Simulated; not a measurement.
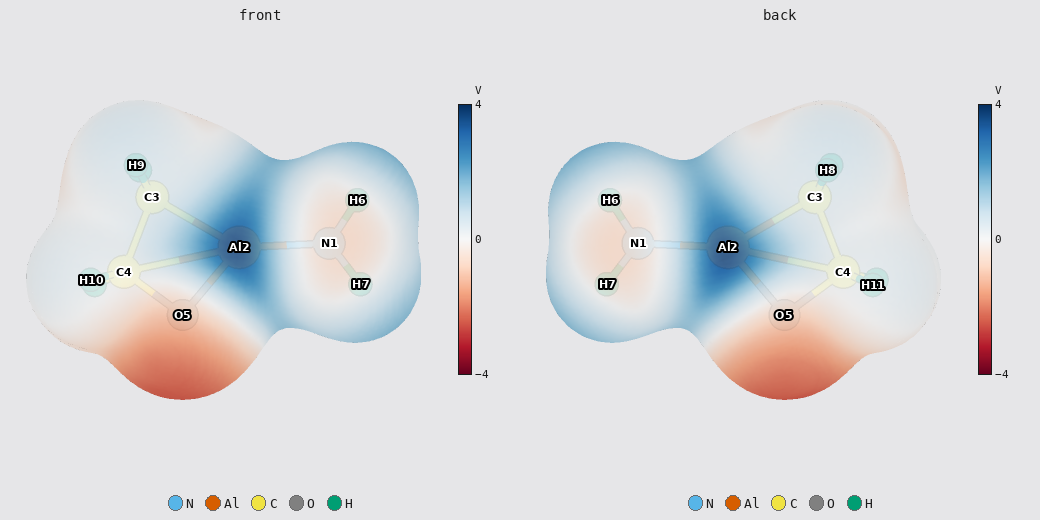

The picture shows: C₂H₆AlNO. The electrostatic potential painted on the density surface at 0.002 e/bohr³, seen from the front and from behind; red is negative and blue positive.

All numbers below come from an electronic-structure code, RHF/def2-SVP.

Input

```
crystal:
  periodic: [false, false, false]
  atoms:
    - { symbol: "N", position_ang: [-0.959, 2.3612, 0.0995] }
    - { symbol: Al, position_ang: [0.2372, 0.9695, 0.2725] }
    - { symbol: C, position_ang: [-0.06, -0.9352, 0.5431] }
    - { symbol: C, position_ang: [1.0351, -1.1705, -0.5738] }
    - { symbol: O, position_ang: [1.3862, 0.1112, -0.9192] }
    - { symbol: H, position_ang: [-0.72946, 3.14667, 0.7792] }
    - { symbol: H, position_ang: [-0.8468, 2.79423, -0.85307] }
    - { symbol: H, position_ang: [-1.0148, -1.269, 0.309] }
    - { symbol: H, position_ang: [0.3541, -1.2731, 1.5819] }
    - { symbol: H, position_ang: [1.827, -1.7897, -0.2037] }
    - { symbol: H, position_ang: [0.4587, -1.6584, -1.4246] }
basis:
  gaussian: { orbitals: def2-SVP }
hamiltonian:
  xc: hf
relax:
  f_tol: 0.015
  max_steps: 40
output:
  orbitals: {}
```

Run with:

```sh
dft run input.yaml --threads 1 --pin off --max-ram 2048MiB --backend cpu --events-out ev --progress --plain --runs-dir out
```

The fields are those of the relaxed geometry.

Where is the surface potential most negative and most positive?

Answer. The most negative region (about −2.4 V) lies over O5, the most positive (about +3.2 V) over Al2. O5 is a likely acceptor of a hydrogen bond.

Cost: the run behind this (11 atoms in its input) took 34 s (wall time) on one thread of Intel Xeon at 2.7 GHz, with a peak memory of 0.21 GiB. The host was shared, and the program was a development build.
